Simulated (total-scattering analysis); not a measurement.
# Liquid Mo under pressure

The plot shows four simulated samples of liquid Mo at 3580 K that differ in pressure. The method: classical molecular dynamics, SNAP potential (Zuo et al., J. Phys. Chem. A 124, 731 (2020)). Each curve is an average over some 8 ps. Each sample was melted from a random start and cooled at 100 K/ps.

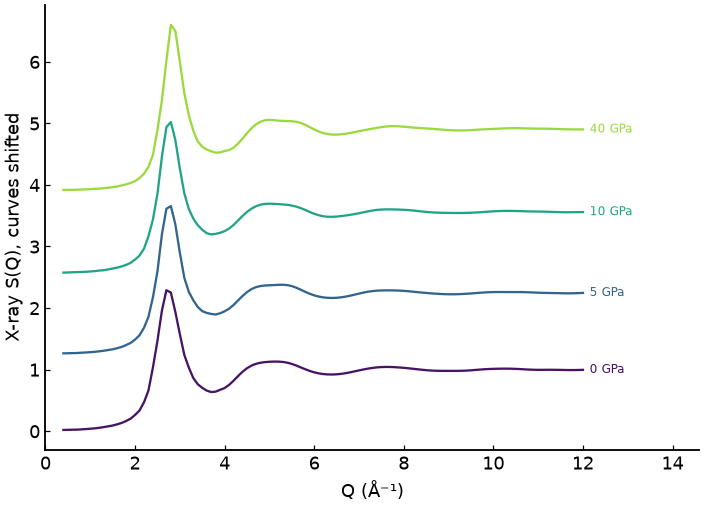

```
pressure (GPa)  density (g/cm³)  highest peak of S(Q) (Å⁻¹)  S there
             0             9.04                        2.74     2.33
             5             9.28                        2.76     2.44
            10             9.48                        2.77     2.47
            40            10.44                        2.83     2.73
```

From 0 GPa to 40 GPa the density rises by 16 %. The highest peak of S(Q) moves out from 2.74 to 2.83 Å⁻¹, since distances shrink. If all of them shrank alike, it would move by a third of the gain in density, to 2.88 Å⁻¹.

Measured cost of this study's runs, whether or not they are used above (LAMMPS, Mo, 600 atoms), all on 1 thread of Arm Neoverse V1, shared host:

| run | wall time |
| --- | --- |
| dynamics of 13204 steps in all | 7.9 min |
| dynamics of 13214 steps in all | 8.1 min |
| dynamics of 13207 steps in all | 8.2 min |
| dynamics of 13213 steps in all | 8.6 min |
